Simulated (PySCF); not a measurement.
**C6H4F2O2 (SMILES O=C1C=C(C(F)F)C(=O)C1): density, localisation and related maps**

Input

```
{"job": {"kind": "uv", "xc": "PBE0", "basis": "def2-SVPD", "nstates": 6, "ntriplets": 2}, "charge": 0, "multiplicity": 1}
O     -2.418996     1.126026     1.364442
C     -1.550416     0.583734     0.740719
C     -0.090428     0.848375     0.849500
C      0.594218     0.084337    -0.008408
C      2.081171     0.028278    -0.202304
F      2.662367    -0.658819     0.813164
F      2.623091     1.268663    -0.179490
C     -0.321322    -0.780037    -0.810437
O      0.010734    -1.529471    -1.687154
C     -1.719133    -0.500689    -0.307218
H      0.313384     1.570158     1.538721
H      2.358290    -0.460486    -1.149274
H     -2.381697    -0.182243    -1.113906
H     -2.161943    -1.398298     0.129478
```

Command:

```sh
OMP_NUM_THREADS=1 python probes_run.py task.json out
```

Geometry: GFN2-xTB.

The calculation used PySCF 2.14.0, PBE0/def2-SVPD, SCF density, gas phase.

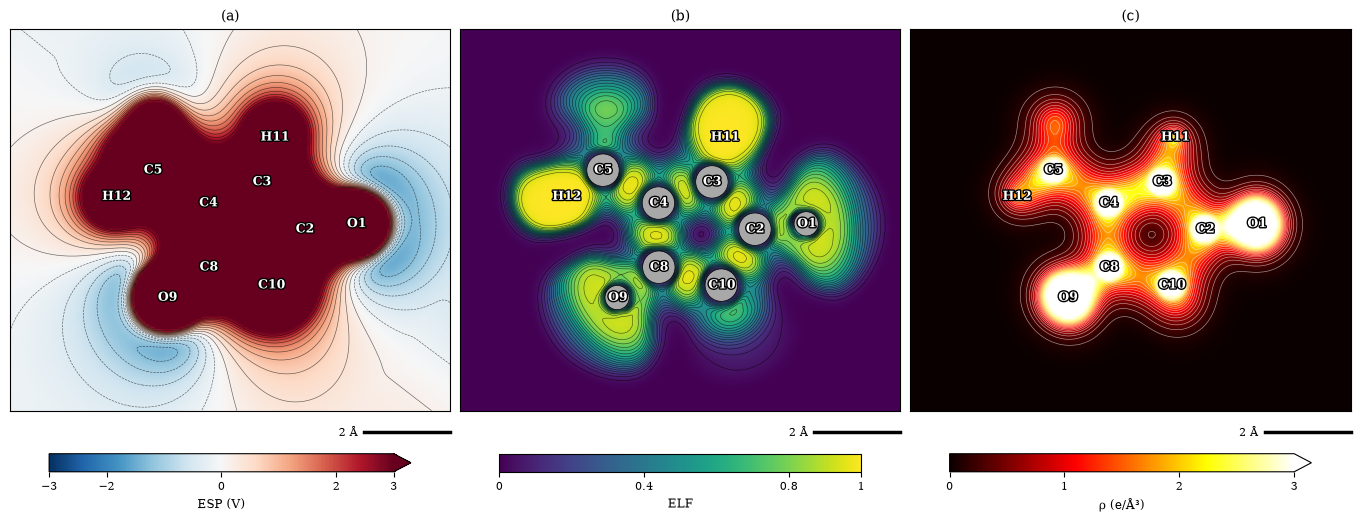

Figure 1. (a) electrostatic potential; (b) electron localisation function; (c) total electron density on the plane of atoms C2, C10 and C8. Grey discs cover the atomic cores in the ELF map.

Q: Interpret the plot.

A:
- The plane passes through O, C and H nuclei.
- C–O (1.20 Å): ρ at the midpoint is about 3.4 e/Å³; the ELF peaks at about 0.85 between the atoms (a short, multiple covalent bond).
- C–C (1.34 Å): the density is about 2.3 e/Å³ at the midpoint; the ELF peaks at about 0.95 between the atoms; a multiple bond.
- C–H (1.08 Å): the density is about 2.1 e/Å³ at the midpoint; the ELF climbs to about 1 towards the hydrogen, as it does in any bond to H: an ordinary covalent bond to hydrogen.
- C–C (1.49 Å): the density is about 1.8 e/Å³ at the midpoint; the ELF peaks at about 0.95 between the atoms (a shared electron pair).
- The ELF also peaks beside O9, O1 and F7, away from the bonds: lone-pair regions.
- In this plane, outside the dense part of the molecule, the potential is most negative (−1.5 V) near O1.

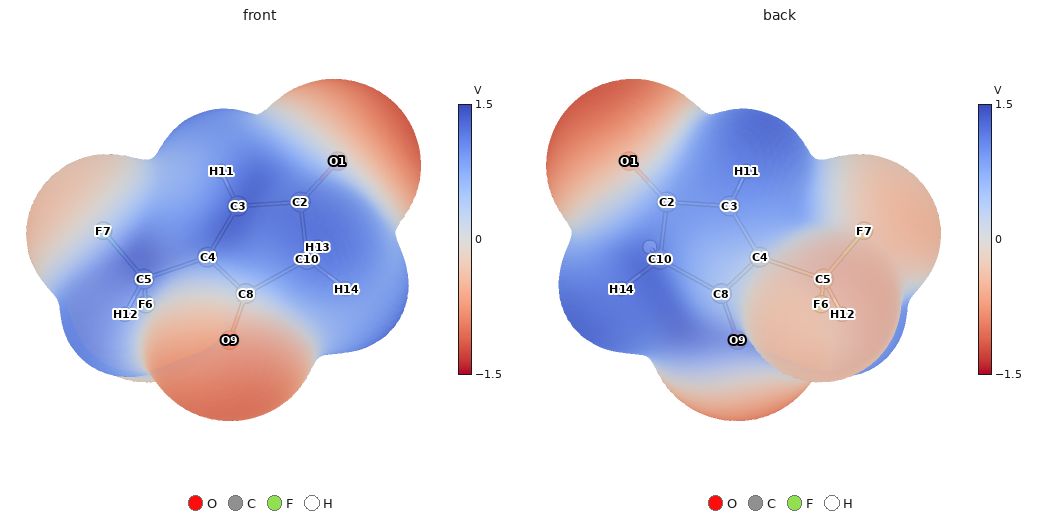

Figure 2. The electrostatic potential painted on the density surface at 0.001 e/bohr³, seen from the front and from behind; the colour scale runs from red (negative) to blue (positive).

Q: Which sites attract a positive test charge, and which a negative one?

A: A positive charge is drawn to the negative regions and a negative charge to the positive ones. The most negative region (about −1.1 V, or −25 kcal/mol for a unit charge) lies over O1, the most positive (about +1.3 V, or +30 kcal/mol for a unit charge) over the C and H atoms. O1 is a likely acceptor of a hydrogen bond.

Q: What dipole moment does the calculation give?

A: Its dipole moment is 0.51 D.

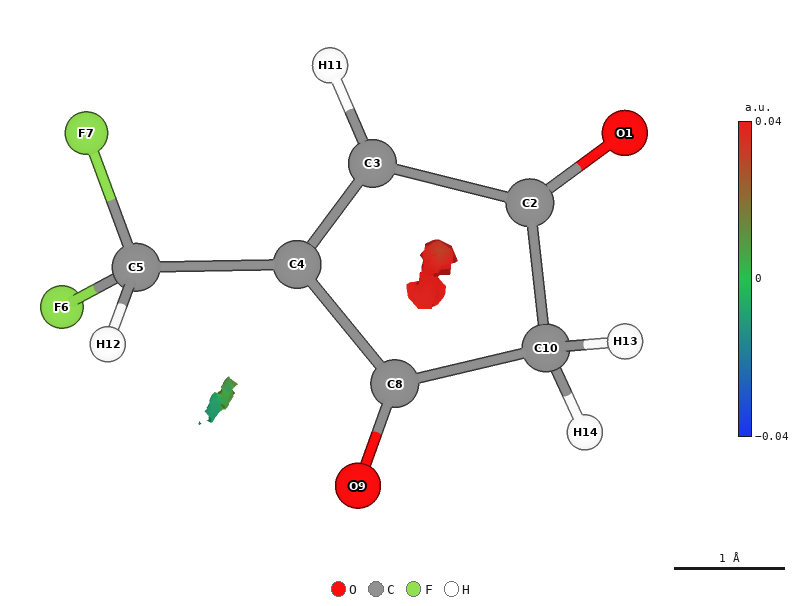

Figure 3. Non-covalent interaction (NCI) plot: the surface where the reduced density gradient is 0.5, for densities under 0.05 a.u., coloured by sign(λ₂)ρ; seen at a tilt.

Q: What holds or crowds the atoms apart from the covalent bonds?

A: Near H12, O9 and C5: mostly steric crowding (olive to red); inside the ring or cage of C2, C3, C4, C8 and C10: steric crowding (red).

Timing: the TDDFT PBE0/def2-SVPD run behind this (14 atoms in its input) took 53 s on one thread of Arm Neoverse V2, with a peak memory of 0.95 GiB. The host was shared, so the time is rough.
